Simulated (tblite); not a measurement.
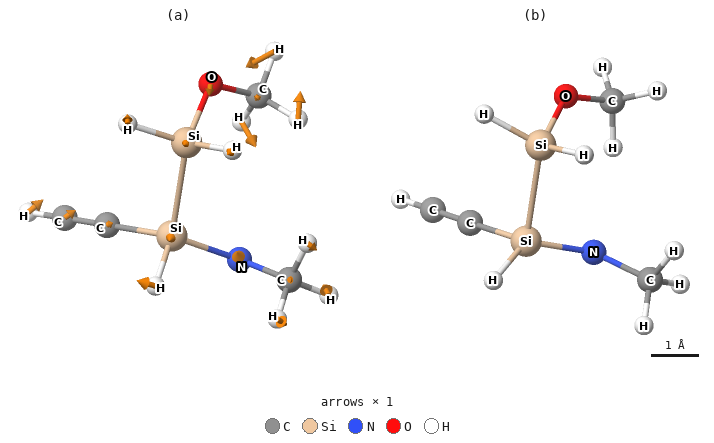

The structure of C$_{4}$H$_{10}$NOSi$_{2}$ (multiplicity 2) before (left) and after (right) a relaxation, at one scale. The orange arrows give the displacements, at their true length.

A ball-and-stick model, seen at a tilt.

Level of theory: GFN2-xTB geometry optimisation, gas phase (tblite). 

> What changed between the two?

The atom that moves furthest after the best rigid fit is an H atom (0.85 Å). Largest moves by element: H 0.85 Å, N 0.40 Å, C 0.30 Å, O 0.26 Å, Si 0.23 Å. Some distances before and after: N–Si 1.788 → 1.650 Å, O–Si 1.678 → 1.608 Å, H–Si 1.485 → 1.452 Å, C–N 1.447 → 1.417 Å. Bond angles that change, for instance: N–Si–H 108.1° → 129.2°, Si–N–C 113.4° → 133.9°, Si–O–C 118.3° → 131.2°. Groups turn about C–O by about 35°. Over 114 geometry steps the energy falls by 16.0 kcal/mol.

The GFN2-xTB geometry optimisation behind this (18 atoms in its input) took 0.88 s (wall time) on one thread of Arm Neoverse V2, with a peak memory of 0.18 GiB. The host was shared, so the time is rough.
